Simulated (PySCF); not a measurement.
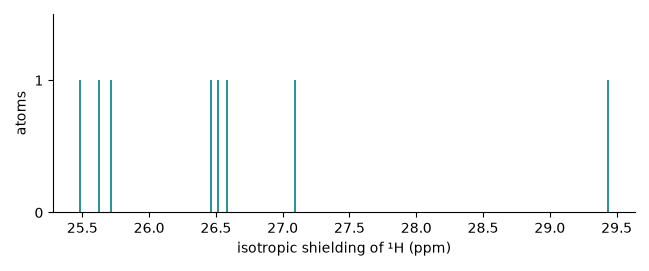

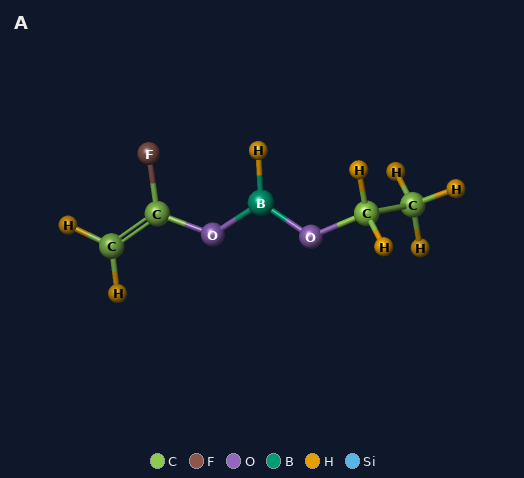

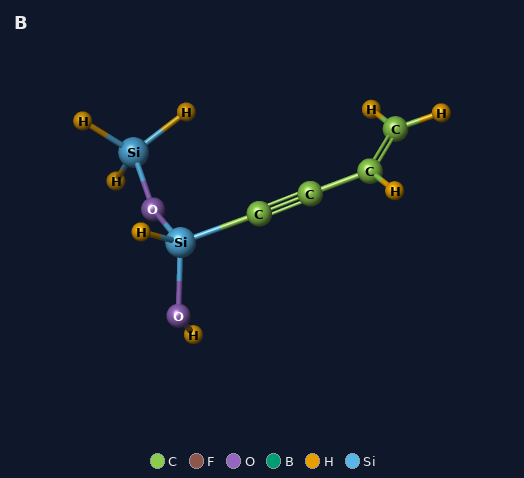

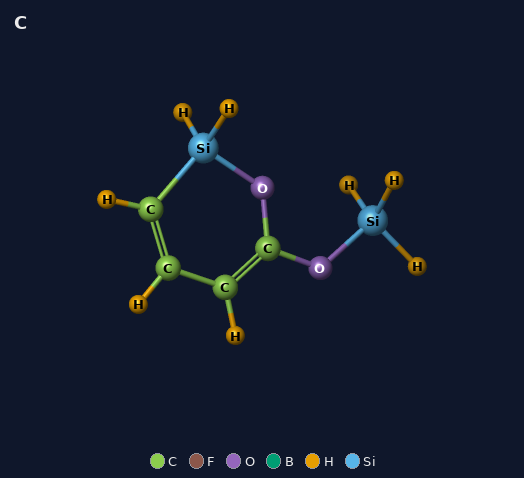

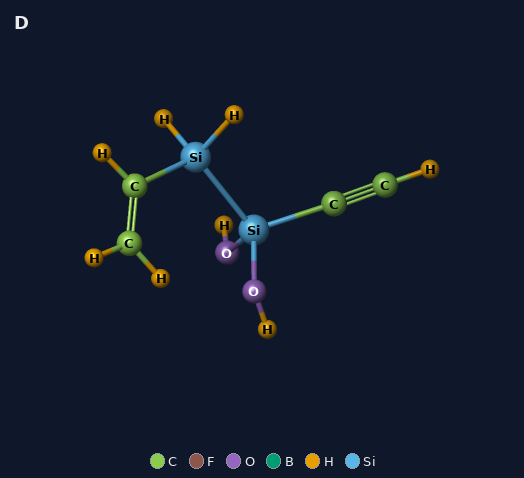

The sticks are computed shieldings of one of the molecules, for one fixed geometry (GFN2-xTB) with near-equal lines merged to their mean. Low shielding means a high chemical shift. Method: GIAO PBE0/pcSseg-1 NMR shielding, non-relativistic, gas phase (PySCF 2.14.0).

> Match the spectrum to a structure.

B, `C=CC#C[Si@H](O)O[SiH3]`. Its 8 H atoms give lines at 25.48, 25.63, 25.72, 26.47, 26.52, 26.58, 27.09, 29.44 ppm.

The geometry is semi-empirical. Around B, Si such bond lengths and angles can be off by a tenth of an ångström or more and by several degrees, and values that hang on the shape move with them.

Run times: 4 timed runs behind this (PBE0/pcSseg-1 NMR shielding; inputs of 16 atoms) needed 73 s to 1.8 min of wall time each, on one thread of AMD EPYC or Intel Xeon at 2.5 GHz. The hosts were shared, so the times are rough.
